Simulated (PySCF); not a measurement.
**doublet PbSe+: levels of theory compared**

We compute a comparison of 4 runs (U-r2SCAN/def2-TZVPP, U-wB97X/def2-TZVPP, UPBE0/def2-TZVPP, USCS-MP2/def2-TZVPP) of doublet PbSe+. Input form: a Python script.

The calculation is run with PySCF 2.14.0.

1 further run of the same task is left out (set aside as unsound or not needed).

### 1 The system as given

The species is PbSe+ (2 atoms), meant as a doublet with charge +1. SMILES of the parent species: `[Se][Pb]`. Geometry: a GFN2-xTB relaxation, a rough one for these elements and not checked as a minimum. That shape belongs to the parent species and isn't relaxed for this state.

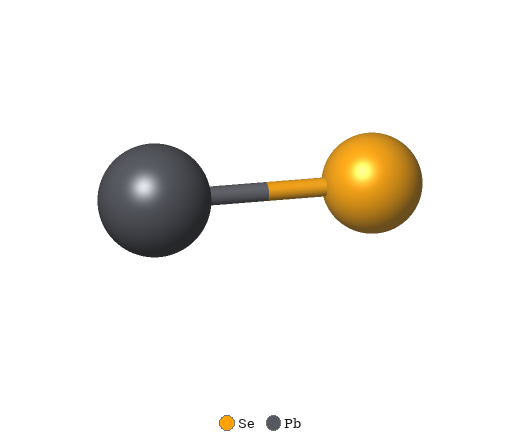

Viewed from a chosen angle; selenium orange, lead dark grey.

### 2 The energy at U-r2SCAN/def2-TZVPP (core potential) (run 1)

start.xyz

```xyz
2

Se     0.000000     0.000000     0.000000
Pb     0.000000     0.000000     2.392190
```

job.py

```python
from pyscf import gto, dft

mol = gto.M(
    atom='start.xyz',
    spin=1,
    basis='def2-tzvpp',
    verbose=3,
    max_memory=1860,
    ecp={'Pb': 'def2-svp'},
    charge=1,
)

calc0 = dft.UKS(mol)
calc0.xc = 'r2scan'
calc0.grids.level = 5
calc0.conv_tol = 1e-10
calc0.kernel()
if not calc0.converged:
    calc0 = calc0.newton().run(calc0.mo_coeff, calc0.mo_occ)

e_tot = calc0.e_tot
print('E = %.10f Eh' % e_tot)
```

Command:

```sh
OMP_NUM_THREADS=1 python job.py
```

Output:

```text
WARN: HOMO -0.661014209832249 >= LUMO -0.661014209832178

WARN: HOMO -0.457643333398628 >= LUMO -0.457368524318431

WARN: HOMO -0.441214383864757 >= LUMO -0.440608646161586

converged SCF energy = -2594.24042583672  <S^2> = 0.75699259  2S+1 = 2.0069804
E = -2594.2404258367 Eh
```

Run time: 48 s. Hardware: 1 thread of Arm Neoverse V2, shared host; peak memory 0.52 GiB.

### 3 The energy at U-wB97X/def2-TZVPP (core potential) (run 2)

calc.py

```python
from pyscf import gto, dft

system = gto.Mole()
system.atom = [
    ('Se', (0.000000, 0.000000, 0.000000)),
    ('Pb', (0.000000, 0.000000, 2.392190)),
]
system.ecp = {'Pb': 'def2-svp'}
system.spin = 1
system.basis = 'def2-tzvpp'
system.charge = 1
system.max_memory = 1860
system.verbose = 3
system.build()

calc0 = dft.UKS(system, xc='wb97x')
calc0.grids.level = 5
calc0.conv_tol = 1e-10
calc0.kernel()
if not calc0.converged:
    calc0 = calc0.newton().run(calc0.mo_coeff, calc0.mo_occ)

e_final = calc0.e_tot
print('E = %.10f Eh' % e_final)
```

Command:

```sh
OMP_NUM_THREADS=1 python calc.py
```

Output:

```text
WARN: HOMO -0.646926540604645 >= LUMO -0.646926540604634

converged SCF energy = -2594.23103754173  <S^2> = 0.75432624  2S+1 = 2.0043216
E = -2594.2310375417 Eh
```

Run time: 41 s. Hardware: 1 thread of Arm Neoverse V2, shared host; peak memory 0.48 GiB.

Run 3 isn't shown in full; the table further down has it.

### 4 The energy at USCS-MP2/def2-TZVPP (core potential) (run 4)

run.py

```python
from pyscf import gto, mp

mol = gto.M(
    atom='''
Se     0.000000     0.000000     0.000000
Pb     0.000000     0.000000     2.392190
''',
    basis='def2-tzvpp',
    verbose=3,
    max_memory=1860,
    spin=1,
    ecp={'Pb': 'def2-svp'},
    charge=1,
)

mf = mol.UHF()
mf.conv_tol = 1e-10
mf.kernel()
if not mf.converged:
    mf = mf.newton().run(mf.mo_coeff, mf.mo_occ)

pt = mp.MP2(mf, frozen=13).run()
etot = mf.e_tot + 1.2 * pt.e_corr_os + pt.e_corr_ss / 3
print('E(%s) = %.9f' % ('SCS-MP2', etot))
```

Command:

```sh
OMP_NUM_THREADS=1 python run.py
```

Output:

```text
converged SCF energy = -2591.46151897719  <S^2> = 0.76289254  2S+1 = 2.0128513
E(UMP2) = -2592.06281476354  E_corr = -0.601295786345106
E(SCS-UMP2) = -2592.00505048682  E_corr = -0.543531509631825
E(SCS-MP2) = -2592.005050487
```

Wall time 4.8 s (1 thread of Arm Neoverse V2, shared host); peak memory 0.27 GiB.

### 5 The series

```csv
run,level,integration grid,frozen core orbitals,energy (Eh),HOMO energy (eV),LUMO energy (eV),⟨S²⟩,wall time
1,U-r2SCAN/def2-TZVPP (core potential),5,–,-2594.240426,-12.21,-11.44,0.757,48 s
2,U-wB97X/def2-TZVPP (core potential),5,–,-2594.231038,-15.08,-8.67,0.754,41 s
3,UPBE0/def2-TZVPP (core potential),5,–,-2593.880435,-12.94,-10.66,0.755,22 s
4,USCS-MP2/def2-TZVPP (core potential),–,13,-2592.005050,-15.03,-6.83,0.763,4.8 s
```

### 6 Outcome

```
                                                         quantity           value
                                              run 4: total energy  -2592.00505 Eh
run 4: HOMO energy (Hartree–Fock orbitals) (highest over α and β)       -15.03 eV
 run 4: LUMO energy (Hartree–Fock orbitals) (lowest over α and β)        -6.83 eV
              run 4: correlation energy (13 core orbitals frozen)      -543.5 mEh
                         run 4: ⟨S²⟩ of the reference determinant           0.763
```

Totals of different functionals can't be ranked against each other. All runs together took 1.9 min, the longest 48 s.
